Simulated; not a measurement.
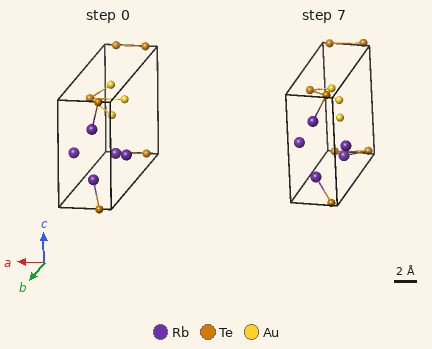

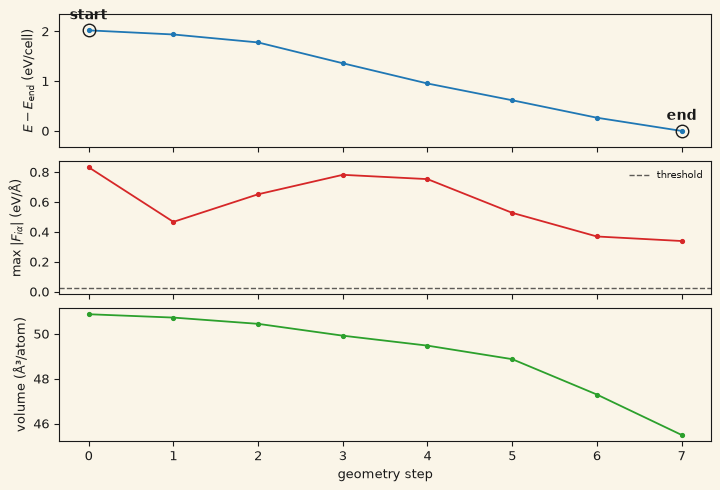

First and last geometry of a relaxation of crystalline Rb4Te3Au3 (a generated structure, set up in P1) (coarse preliminary run), with the history of the run. Style: ball-and-stick. Shown: the cell of the calculation, from a free direction.

Computed with an electronic-structure code, DFT PBE, scalar-relativistic, plane waves, PAW. Settings: plane-wave cutoff 420 eV; k-point mesh 4 × 3 × 3; occupations gaussian; smearing width 0.2 eV; no spin polarisation; cell and atoms relaxed; force threshold 0.025 eV/Å; at most 60 steps.

What do the curves and the structures tell?

The run was cut off at its time limit before the relaxation converged, so the last structure is only a point on the way. Over 7 geometry steps the energy falls by 2.021 eV per cell of the calculation. The largest force component goes from 0.83 to 0.34 eV/Å. The pressure goes from −0.01 to 0.04 GPa. An Au atom moves most relative to the cell: 0.96 Å along [−3 0 −1]. By element the largest moves are Au 0.96 Å, Rb 0.86 Å, Te 0.68 Å. The volume changes by −10.6 %, with a 5.853 → 5.521 Å (−5.7 %), b 9.884 → 9.271 Å (−6.2 %), c 10.038 → 10.132 Å (+0.9 %), α 118.7° → 116.2°, β 89.3° → 87.7°, γ 92.2° → 101.7°. Some distances before and after: Rb–Te 5.060 → 3.467 Å, Rb–Te 5.196 → 3.788 Å, Au–Te 3.384 → 4.567 Å, Au–Te 3.454 → 4.373 Å. New bonds form, among them: Rb–Te (5.06 → 3.47 Å). Bond angles that change, for instance: Rb–Te–Te 116.4° → 67.2°, Te–Te–Te 178.5° → 129.5°, Au–Te–Au 149.4° → 100.7°. The space group stays P1 (No. 1).

```tsv
step	E − E(0), meV/atom	largest force component, eV/Å	pressure, GPa	volume, Å³/atom
0	0.00	0.8322	-0.01	50.877
1	-8.29	0.4670	-0.11	50.727
2	-24.27	0.6515	-0.03	50.448
3	-66.12	0.7817	-0.12	49.921
4	-106.76	0.7530	-0.33	49.477
5	-140.42	0.5275	-0.58	48.873
6	-175.50	0.3693	-0.43	47.295
7	-202.06	0.3390	0.04	45.494
```

Limits of the set-up: layers or molecules are held without a dispersion correction, so their spacing is unreliable.

The PBE cell relaxation behind this (10 atoms in its input) was stopped at its time limit after 9.5 min of wall time on one thread of Intel Xeon Platinum 8488C (Sapphire Rapids), with a peak memory of 1 GiB. Command: `dft run input.yaml --threads 1 --pin off --max-ram 2560MiB --backend cpu --events-out ev --progress --plain --runs-dir out`. The host was shared, and the program was a development build.
